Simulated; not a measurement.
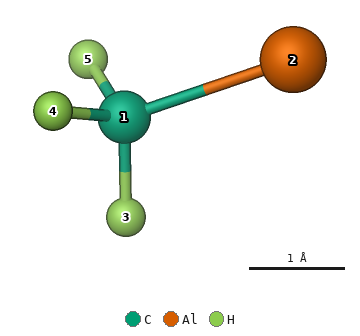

*The input geometry (ball-and-stick view, seen at a tilt; atoms are numbered from 1 in the order of the input). Sticks mark near contacts.*

Bond lengths as drawn: Al–C 1.97 Å and C–H 1.11 Å.

Geometry relaxation, with input and output: CH3Al (charge +1)

- system: CH3Al, charge +1, multiplicity 2
- method: SVWN5/def2-TZVP, UKS

The geometry was optimised with SVWN5/def2-TZVP. Figures and captions count atoms from 1; the log counts them from 0 in places.

Input:
```yaml
crystal:
  periodic: [false, false, false]
  atoms:
    - symbol: C
      position_ang: [-0.126985, -0.055650, 0.052258]
    - symbol: Al
      position_ang: [1.562924, 0.684956, -0.643212]
    - symbol: H
      position_ang: [-0.226916, -1.133904, -0.175454]
    - symbol: H
      position_ang: [-0.201081, 0.052759, 1.150998]
    - symbol: H
      position_ang: [-1.007942, 0.451840, -0.384590]
basis:
  gaussian: {orbitals: def2-TZVP}
hamiltonian: {xc: {name: SVWN5}}
total_charge: 1
relax: {}
magnetization: {spin_polarized: true, initial_magnetization: 1}
```

Hardware: 1 thread of Arm Neoverse V2, 128 GiB of memory available, shared host.

Launched with:
```bash
dft run in.yaml --threads 1 --pin off --max-ram 3480MiB --events-out events.jsonl --progress --plain --runs-dir runs
```

What the program printed:
```
The last accepted step is kept in runs//last_step.txt (removed where the run ends without a failure and the disk answers)
Functional definition: SVWN5
  name "SVWN5"
  exchange = slater_x
  correlation = vwn5_c
571 factors; their error is unknown
mean field evaluation 1: about -7610.9524 eV, gradient 7.2e1 eV
mean field evaluation 2: about -7458.0837 eV, gradient 1.1e2 eV
mean field evaluation 4: about -7635.0113 eV, gradient 1.0e1 eV
mean field evaluation 8: about -7635.5893 eV, gradient 5.7e-2 eV
mean field evaluation 16: about -7635.5756 eV, gradient 9.0e-6 eV
mean field -7635.57560678 eV, -280.6022279701 hartree, gradient 9.0e-6 eV, S^2 0.751874; 0 other end points of the search recorded, 0 dependent functions left out
the calculation of the forces begins
reference -7635.57563845 eV, -280.6022291340 hartree; 11, 10 occupied and 75, 76 virtual orbitals, 571 factors
relax step   1: F+E_penalty+E_count = -7635.57560678 eV  Δ(F+E_penalty+E_count) = +0.000e0 eV  max|allowed force component| = 5.063e-1 eV/Å  Δτ_max = 0.0000 Å  (29 SCF iters, accepted)
these checks for a lower state are left out or cut short: starts, cluster_reference, orbital_swaps, neighbouring_geometries, increment
571 factors; their error is unknown
mean field -7635.62947010 eV, -280.6042074105 hartree, gradient 9.1e-6 eV, S^2 0.751892; 0 other end points of the search recorded, 0 dependent functions left out
the calculation of the forces begins
reference -7635.62950178 eV, -280.6042085747 hartree; 11, 10 occupied and 75, 76 virtual orbitals, 571 factors
relax step   2: F+E_penalty+E_count = -7635.62947010 eV  Δ(F+E_penalty+E_count) = -5.386e-2 eV  max|allowed force component| = 2.167e-1 eV/Å  Δτ_max = 0.0564 Å  (28 SCF iters, accepted)
these checks for a lower state are left out or cut short: starts, cluster_reference, orbital_swaps, neighbouring_geometries, increment
571 factors; their error is unknown
mean field evaluation 32: about -7635.6335 eV, gradient 8.5e-6 eV
mean field -7635.63345756 eV, -280.6043539472 hartree, gradient 8.5e-6 eV, S^2 0.751912; 0 other end points of the search recorded, 0 dependent functions left out
the calculation of the forces begins
reference -7635.63348923 eV, -280.6043551111 hartree; 11, 10 occupied and 75, 76 virtual orbitals, 571 factors
relax step   3: F+E_penalty+E_count = -7635.63345756 eV  Δ(F+E_penalty+E_count) = -3.987e-3 eV  max|allowed force component| = 6.101e-2 eV/Å  Δτ_max = 0.0180 Å  (30 SCF iters, accepted)
these checks for a lower state are left out or cut short: starts, cluster_reference, orbital_swaps, neighbouring_geometries, increment
571 factors; their error is unknown
mean field -7635.63356977 eV, -280.6043580709 hartree, gradient 2.6e-5 eV, S^2 0.751918; 0 other end points of the search recorded, 0 dependent functions left out
the calculation of the forces begins
reference -7635.63360145 eV, -280.6043592348 hartree; 11, 10 occupied and 75, 76 virtual orbitals, 571 factors
relax step   4: F+E_penalty+E_count = -7635.63356977 eV  Δ(F+E_penalty+E_count) = -1.122e-4 eV  max|allowed force component| = 1.911e-2 eV/Å  Δτ_max = 0.0010 Å  (22 SCF iters, accepted)
these checks for a lower state are left out or cut short: starts, cluster_reference, orbital_swaps, neighbouring_geometries, increment
571 factors; their error is unknown
mean field -7635.63358370 eV, -280.6043585827 hartree, gradient 1.4e-5 eV, S^2 0.751931; 0 other end points of the search recorded, 0 dependent functions left out
the calculation of the forces begins
reference -7635.63361538 eV, -280.6043597468 hartree; 11, 10 occupied and 75, 76 virtual orbitals, 571 factors
relax step   5: F+E_penalty+E_count = -7635.63358370 eV  Δ(F+E_penalty+E_count) = -1.393e-5 eV  max|allowed force component| = 5.957e-3 eV/Å  Δτ_max = 0.0013 Å  (23 SCF iters, accepted)
571 factors; their error is unknown
mean field evaluation 64: about -7635.6336 eV, gradient 5.3e-4 eV
```

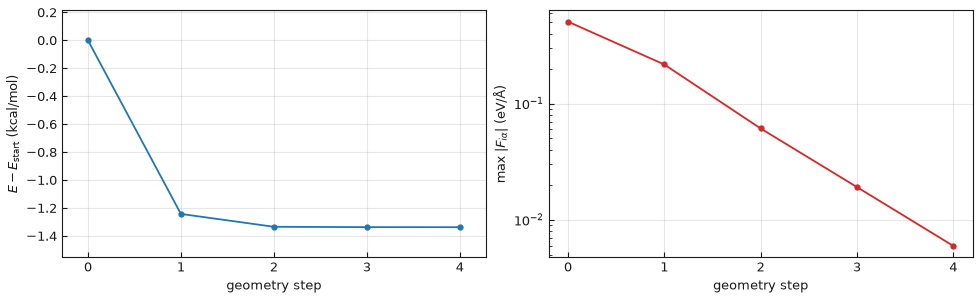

*Progress of the relaxation, step by step (the first geometry is step 0 here and step 1 in the log).*

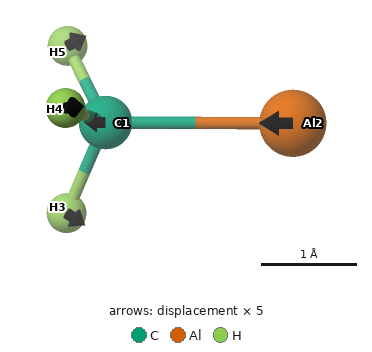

*The starting structure with the displacements as black arrows, magnified 5 times (ball-and-stick view, seen at a tilt). The two geometries are laid on each other by the best rigid fit.*

Over 4 geometry steps the energy falls by 1.34 kcal/mol. Largest force component: 0.51 eV/Å at the start, 0.006 eV/Å at the end. Al2 moves most after the best rigid fit: 0.073 Å. Largest moves by element: Al 0.073 Å, H 0.048 Å, C 0.046 Å. Among the contacts that change: C1–Al2 1.972 → 1.945 Å. Among the angles that change: Al2–C1–H3 111.8° → 107.1°, H3–C1–H4 107.1° → 111.7°. (Atoms are counted from 1 in the order of the input.)

```
mean field -7635.63358370 eV, -280.6043585827 hartree, gradient 1.4e-5 eV, S^2 0.751931; 1 other end points of the search recorded, 0 dependent functions left out
the calculation of the forces begins
reference -7635.63361538 eV, -280.6043597468 hartree; 11, 10 occupied and 75, 76 virtual orbitals, 571 factors
Total energy: -7635.63361538 eV, -280.6043597468 hartree
Atom 0 at    -0.166172    -0.072823     0.068388 Å, force     0.005957     0.002611    -0.002452 eV/Å
Atom 1 at     1.500640     0.657659    -0.617582 Å, force    -0.005948    -0.002607     0.002447 eV/Å
Atom 2 at    -0.186345    -1.143844    -0.199356 Å, force    -0.000868     0.003176     0.001282 eV/Å
Atom 3 at    -0.159822     0.074617     1.162645 Å, force    -0.000958    -0.000904    -0.003277 eV/Å
Atom 4 at    -0.988301     0.484393    -0.414095 Å, force     0.001817    -0.002276     0.002000 eV/Å
Dipole moment:     0.329593     0.144445    -0.135644 e Å
```

Trajectory as extended XYZ (Å, eV, eV/Å), 5 frames, from step=1 to step=5:
```
5
Properties=species:S:1:pos:R:3:forces:R:3 step=1 energy=-7635.57561
C    -0.1270   -0.0556    0.0523   -0.4143  -0.1816   0.1706
Al    1.5629    0.6850   -0.6432   -0.5063  -0.2219   0.2084
H    -0.2269   -1.1339   -0.1755    0.3373   0.0227  -0.1713
H    -0.2011    0.0528    1.1510    0.3405   0.1662  -0.0110
H    -1.0079    0.4518   -0.3846    0.2429   0.2145  -0.1966
5
Properties=species:S:1:pos:R:3:forces:R:3 step=2 energy=-7635.62947
C    -0.1536   -0.0673    0.0632   -0.2167  -0.0949   0.0892
Al    1.5145    0.6638   -0.6233   -0.0942  -0.0413   0.0387
H    -0.1961   -1.1442   -0.1943    0.0854   0.1121  -0.0157
H    -0.1697    0.0698    1.1627    0.0836   0.0264  -0.1115
H    -0.9951    0.4780   -0.4083    0.1418  -0.0024  -0.0006
5
Properties=species:S:1:pos:R:3:forces:R:3 step=3 energy=-7635.63346
C    -0.1642   -0.0720    0.0676   -0.0610  -0.0267   0.0251
Al    1.4991    0.6570   -0.6170    0.0274   0.0120  -0.0113
H    -0.1864   -1.1443   -0.1995    0.0025   0.0369   0.0083
H    -0.1598    0.0747    1.1632    0.0016  -0.0042  -0.0376
H    -0.9887    0.4846   -0.4143    0.0295  -0.0180   0.0155
5
Properties=species:S:1:pos:R:3:forces:R:3 step=4 energy=-7635.63357
C    -0.1651   -0.0723    0.0679   -0.0191  -0.0084   0.0079
Al    1.4996    0.6572   -0.6171    0.0154   0.0068  -0.0063
H    -0.1865   -1.1435   -0.1992    0.0011   0.0009  -0.0004
H    -0.1600    0.0745    1.1622    0.0011   0.0004  -0.0009
H    -0.9881    0.4841   -0.4138    0.0014   0.0003  -0.0003
5
Properties=species:S:1:pos:R:3:forces:R:3 step=5 energy=-7635.63358
C    -0.1662   -0.0728    0.0684    0.0060   0.0026  -0.0025
Al    1.5006    0.6577   -0.6176   -0.0059  -0.0026   0.0024
H    -0.1863   -1.1438   -0.1994   -0.0009   0.0032   0.0013
H    -0.1598    0.0746    1.1626   -0.0010  -0.0009  -0.0033
H    -0.9883    0.4844   -0.4141    0.0018  -0.0023   0.0020
```

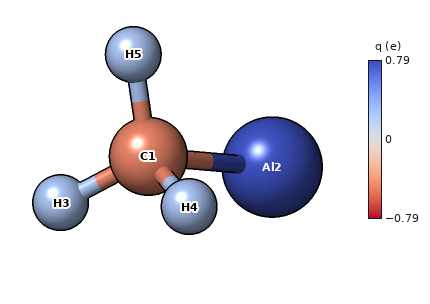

*Mulliken charges, as the colour of each atom (ball-and-stick view, seen at a tilt; atoms are numbered from 1 in the order of the input).*

By element: C −0.46, Al +0.76 and H +0.23 e.

Summary:

| quantity | value |
| --- | --- |
| outcome | converged |
| total energy | −280.604360 hartree |
| basis functions | 86 |
| largest force | 0.007 eV/Å |
| ⟨S²⟩ | 0.752 |
| SCF solution under orbital rotations | stable |
| wall time | 7.2 s |
| peak memory | 0.13 GiB |
